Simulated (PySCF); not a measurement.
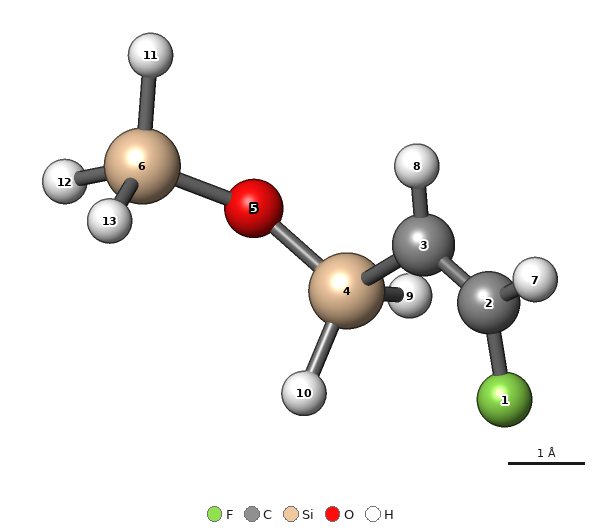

**Figure 1.** The structure (ball-and-stick view, seen at a tilt; atoms are numbered from 1 in the order of the input). Bond lengths as drawn: C–C 1.33 Å, C–F 1.33 Å, C–H 1.09 to 1.10 Å, C–Si 1.87 Å, H–Si 1.49 to 1.50 Å and O–Si 1.66 Å.

**NMR shielding calculation, with input and output: C₂H₇FOSi₂**

C₂H₇FOSi₂, computed with GIAO PBE0/6-31G* NMR shielding, non-relativistic, gas phase (PySCF 2.14.0).

The geometry comes from this level: PBE0-D3(BJ)/def2-SVP. Figures and captions count atoms from 1; the log counts them from 0 in places.

## Input
```
{"job": {"kind": "nmr", "xc": "PBE0", "basis": "6-31G*", "pop": true}, "charge": 0, "multiplicity": 1}
F      3.114723     0.573413     0.785528
C      2.685489     0.177757    -0.412280
C      1.446236    -0.265815    -0.600961
Si     0.168699    -0.382959     0.756114
O     -1.324993    -0.562222     0.054460
Si    -2.556075     0.200115    -0.748206
H      3.468786     0.268987    -1.172895
H      1.196708    -0.579706    -1.619654
H      0.408860    -1.578513     1.612342
H      0.197586     0.848173     1.600794
H     -2.773118    -0.469967    -2.063684
H     -3.808416     0.115508     0.057517
H     -2.218783     1.638614    -0.981994
```

The first line tells a small driver script what to run in PySCF; the rest is the geometry in Å.

Launch command:
```bash
OMP_NUM_THREADS=1 python <driver script> task.json out
```

## Output
```
coarse grid: 11936 points
cycle   1  E = -833.8691746898  dE =  4.971e-01  |g| = 8.334e-01  |ddm| = 3.232e+00
cycle   2  E = -833.6346168614  dE =  2.346e-01  |g| = 1.362e+00  |ddm| = 1.663e+00
cycle   3  E = -833.9988935116  dE = -3.643e-01  |g| = 1.250e-01  |ddm| = 1.179e+00
cycle   4  E = -834.0020793537  dE = -3.186e-03  |g| = 4.867e-02  |ddm| = 1.604e-01
cycle   5  E = -834.0024593550  dE = -3.800e-04  |g| = 1.337e-02  |ddm| = 4.138e-02
cycle   6  E = -834.0024947717  dE = -3.542e-05  |g| = 2.636e-03  |ddm| = 1.265e-02
cycle   7  E = -834.0024964234  dE = -1.652e-06  |g| = 4.218e-04  |ddm| = 2.769e-03
final grid: 106688 points
cycle   8  E = -833.9503541542  dE = -8.232e-06  |g| = 7.350e-03  |ddm| = 1.335e-02
cycle   9  E = -833.9503401953  dE =  1.396e-05  |g| = 1.132e-02  |ddm| = 1.441e-02
cycle  10  E = -833.9503656196  dE = -2.542e-05  |g| = 8.716e-04  |ddm| = 8.826e-03
cycle  11  E = -833.9503657988  dE = -1.792e-07  |g| = 1.519e-04  |ddm| = 8.690e-04
cycle  12  E = -833.9503658027  dE = -3.901e-09  |g| = 8.593e-05  |ddm| = 1.829e-04
cycle  13  E = -833.9503658044  dE = -1.700e-09  |g| = 1.450e-05  |ddm| = 7.193e-05
cycle  14  E = -833.9503658044  dE = -3.297e-11  |g| = 8.669e-06  |ddm| = 1.649e-05
```

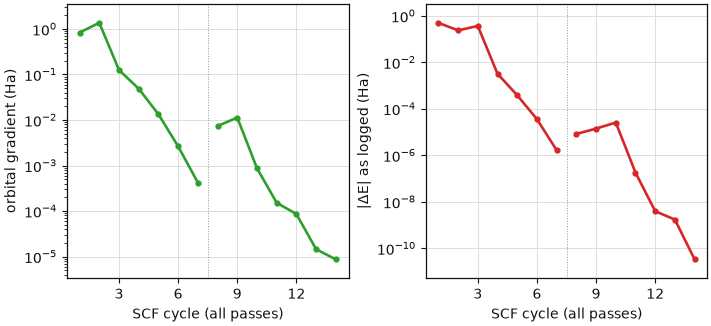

**Figure 2.** Convergence of the self-consistent field: orbital gradient and size of the energy change against the SCF cycle. The dotted line marks the change from a coarse to the final integration grid. The first 7 cycles use a coarse grid, the final grid takes over at cycle 8, and the field converges after 14 cycles in all.

```
converged SCF energy = -833.9503658044

GIAO shielding tensors (ppm)
atom      isotropic    diamagn.    paramagn.     s11        s22        s33       span
  0 F      273.996     474.071    -200.075    155.234    272.215    394.538    239.303
  1 C       39.919     247.331    -207.412    -64.629     87.726     96.659    161.288
  2 C       97.024     260.576    -163.551     -0.143    126.638    164.579    164.722
  3 Si     425.874     882.001    -456.128    392.218    400.675    484.729     92.511
  4 O      328.548     394.305     -65.757    268.351    350.894    366.400     98.049
  5 Si     428.705     880.110    -451.405    390.010    398.057    498.048    108.038
  6 H       25.066      26.272      -1.207     22.287     24.668     28.242      5.956
  7 H       27.583      30.962      -3.379     26.295     26.839     29.615      3.320
  8 H       26.332      29.601      -3.268     22.697     25.518     30.783      8.086
  9 H       26.163      31.190      -5.027     22.337     25.907     30.246      7.909
 10 H       26.712      28.878      -2.165     23.422     25.163     31.552      8.130
 11 H       26.693      28.098      -1.405     23.361     24.978     31.739      8.378
 12 H       26.634      29.833      -3.199     23.440     25.472     30.990      7.550
```

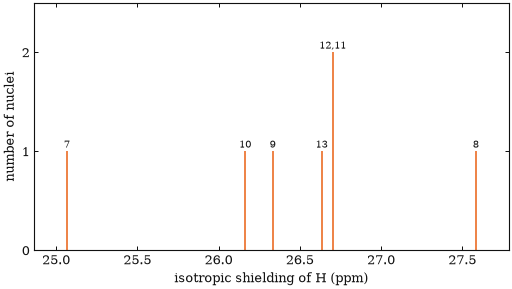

**Figure 3.** Isotropic shieldings of the hydrogen nuclei in this fixed geometry, labelled by atom number; shielding grows to the right, so chemical shift grows to the left. The least shielded is H7 (25.1 ppm), the most shielded H8 (27.6 ppm).

## Key numbers

```json
{"quantity": "outcome", "value": "converged"}
{"quantity": "total energy", "value": "−833.950366 hartree"}
{"quantity": "HOMO", "value": "−7.53 eV"}
{"quantity": "LUMO", "value": "−0.12 eV"}
{"quantity": "dipole moment", "value": "1.60 D"}
{"quantity": "isotropic shielding, F", "value": "274.0 ppm"}
{"quantity": "isotropic shielding, C", "value": "39.9 to 97.0 ppm"}
{"quantity": "isotropic shielding, Si", "value": "425.9 to 428.7 ppm"}
{"quantity": "isotropic shielding, O", "value": "328.5 ppm"}
{"quantity": "isotropic shielding, H", "value": "25.1 to 27.6 ppm"}
{"quantity": "hardware", "value": "1 CPU thread, shared host"}
{"quantity": "wall time", "value": "9.1 s"}
{"quantity": "peak memory", "value": "0.6 GiB"}
```

Hardware used: one thread of Arm Neoverse V1. The machine was shared with other jobs.
